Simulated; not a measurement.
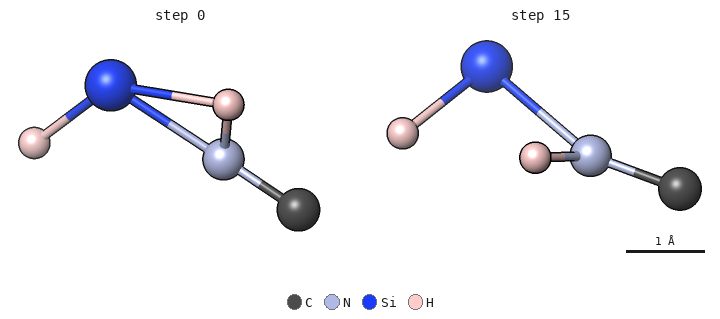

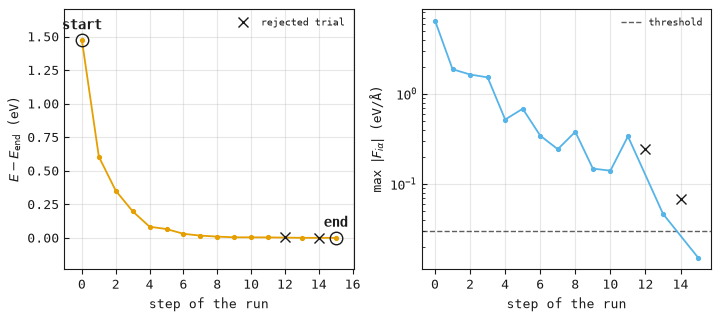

First and last geometry of a relaxation of CH₂NSi (multiplicity 2), with the history of the run. The picture is a ball-and-stick view, seen at a tilt.

The calculation used UKS PBE-D4/def2-SVP. (force threshold 0.03 eV/Å; at most 250 steps)

Q: What do the curves and the structures tell?

A: It converged. After 13 accepted moves (15 points after the start) the energy has fallen by 1.472 eV. Largest force component: 6.5 eV/Å at the start, 0.015 eV/Å at the end. The line search rejected the trial steps at points 12, 14 of the run, counted from 0. The largest move after the best rigid fit is that of an H atom, 0.96 Å. By element the largest moves are H 0.96 Å, Si 0.88 Å, C 0.38 Å, N 0.10 Å. Near-neighbour distances that change, for instance: H–Si 1.744 → 2.173 Å, N–Si 1.731 → 1.987 Å, H–Si 1.482 → 1.554 Å, C–N 1.175 → 1.238 Å. Bond angles that change, for instance: N–Si–H 108.1° → 86.0°, C–N–Si 173.9° → 153.1°, C–N–H 102.1° → 119.5°.

```json
{"step": "0", "E − E(0), eV": "0.0000", "largest force component, eV/Å": "6.4855", "note": ""}
{"step": "1", "E − E(0), eV": "-0.8675", "largest force component, eV/Å": "1.8757", "note": ""}
{"step": "2", "E − E(0), eV": "-1.1207", "largest force component, eV/Å": "1.6385", "note": ""}
{"step": "3", "E − E(0), eV": "-1.2741", "largest force component, eV/Å": "1.5230", "note": ""}
{"step": "4", "E − E(0), eV": "-1.3890", "largest force component, eV/Å": "0.5193", "note": ""}
{"step": "5", "E − E(0), eV": "-1.4062", "largest force component, eV/Å": "0.6840", "note": ""}
{"step": "6", "E − E(0), eV": "-1.4417", "largest force component, eV/Å": "0.3440", "note": ""}
{"step": "7", "E − E(0), eV": "-1.4553", "largest force component, eV/Å": "0.2435", "note": ""}
{"step": "8", "E − E(0), eV": "-1.4625", "largest force component, eV/Å": "0.3803", "note": ""}
{"step": "9", "E − E(0), eV": "-1.4678", "largest force component, eV/Å": "0.1484", "note": ""}
{"step": "10", "E − E(0), eV": "-1.4681", "largest force component, eV/Å": "0.1409", "note": ""}
{"step": "11", "E − E(0), eV": "-1.4684", "largest force component, eV/Å": "0.3383", "note": ""}
{"step": "12", "E − E(0), eV": "-1.4680", "largest force component, eV/Å": "0.2456", "note": "rejected"}
{"step": "13", "E − E(0), eV": "-1.4716", "largest force component, eV/Å": "0.0468", "note": ""}
{"step": "14", "E − E(0), eV": "-1.4714", "largest force component, eV/Å": "0.0676", "note": "rejected"}
{"step": "15", "E − E(0), eV": "-1.4720", "largest force component, eV/Å": "0.0153", "note": ""}
```

Run time: the run behind this (5 atoms in its input) needed 19 s of wall time on 2 threads of Arm Neoverse V1. Launch command: `dft run in.yaml --threads 2 --pin off --events-out ev --progress --plain --max-ram 4352MiB`. The host was shared, so the time is rough. The program was a development build.
